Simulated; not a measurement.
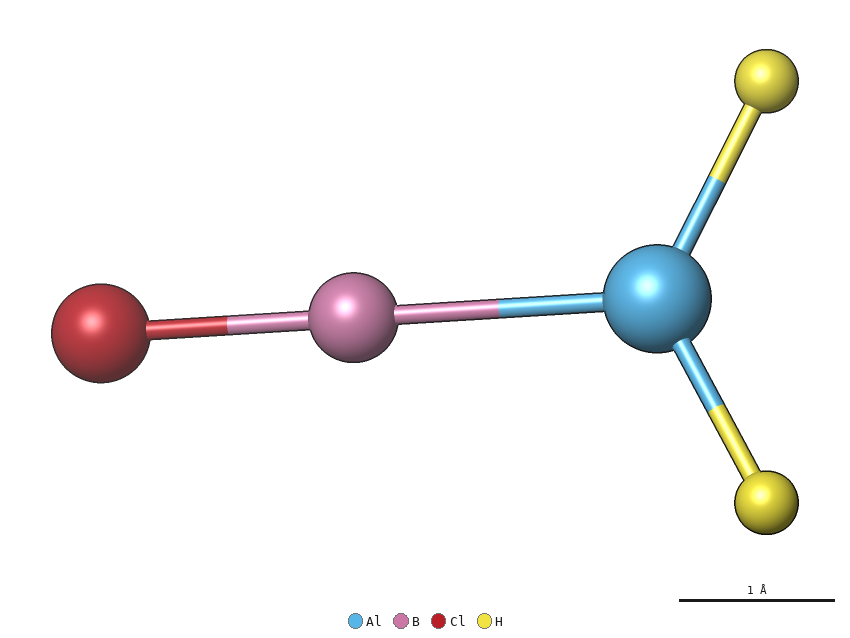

Rendered structure (ball-and-stick style).

State: neutral, doublet.

Count the atoms of each element.

Answer. AlBClH2, 5 atoms: 1 aluminium, 1 boron, 1 chlorine and 2 hydrogen.

Count the bonded pairs by element.

Answer. 2 Al–H, 1 Al–B, 1 B–Cl.

Give a SMILES string for it.

Answer. [AlH2][B]Cl

More results for the same structure follow; atom numbers are the same in all pictures, views and colours differ. The computed structure is the end point of a PBE0-D4/def2-TZVP optimisation. No frequency run is at hand to confirm it as a minimum.

## Geometry

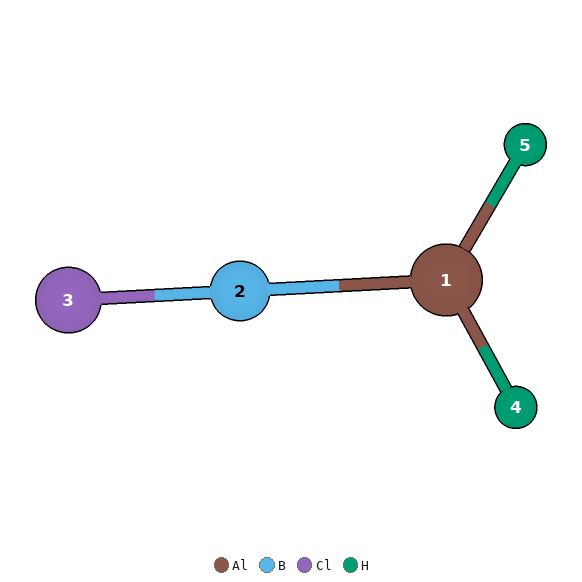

Atoms carry their numbers in the input. No frequency run is at hand to confirm it as a minimum.

Give the bond lengths.

```tsv
bond	length (Å)
Al1–B2	2.025
Al1–H4	1.584
Al1–H5	1.584
B2–Cl3	1.684
```

## Electronic properties

No frequency run is at hand to confirm it as a minimum. Properties computed with UKS PBE0-D4/def2-TZVPP.

What is the HOMO energy (Kohn–Sham orbital)?

Answer. −5.44 eV.

Estimate the ⟨S²⟩ of the determinant.

Answer. 0.755.

## Dipole moment

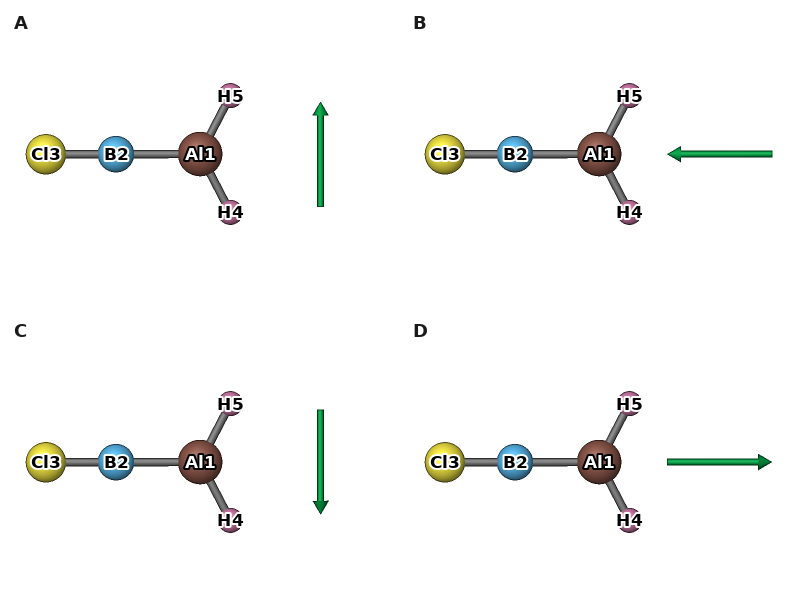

The same molecule four times, each with an arrow. No frequency run is at hand to confirm it as a minimum. Level of theory: UKS PBE0-D4/def2-TZVP.

Which arrow points along the dipole moment, from the negative to the positive end?

Answer. B. The dipole moment is 1.26 D; it points from the side of H4, H5 to the side of Cl3 (the outermost atoms at the two ends).

## Charges

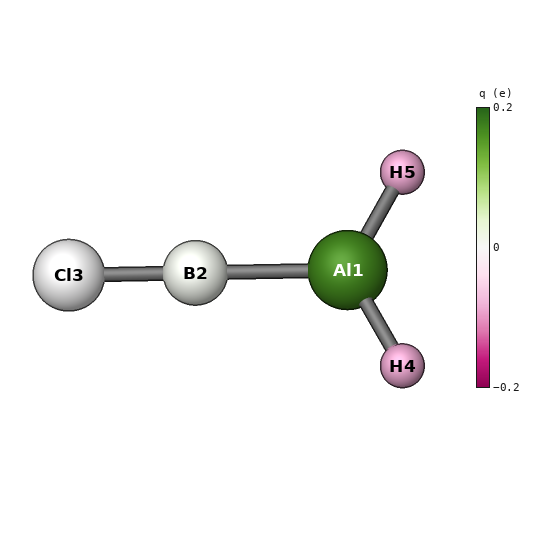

Atoms are coloured by their Mulliken charges. No frequency run is at hand to confirm it as a minimum. Properties computed with UKS PBE0-D4/def2-TZVP.

Give the Mulliken charges atom by atom.

```
atom  value (e)
 Al1       0.17
  B2       0.01
 Cl3       0.00
  H4      −0.09
  H5      −0.09
```

Mulliken values depend strongly on the basis set and can even reverse the polarity of a bond.

Wall time of the runs with 5 atoms in the input: PBE0-D4/def2-TZVPP, 6.5 s; PBE0-D4/def2-TZVP relaxation, 41 s. They ran on 2 threads of Intel Xeon Platinum 8175M. Launch command: `dft run in.yaml --threads 2 --pin off --events-out ev --progress --plain --max-ram 4352MiB`. Each time covers all that its run computed. The hosts were shared, and the program was a development build.
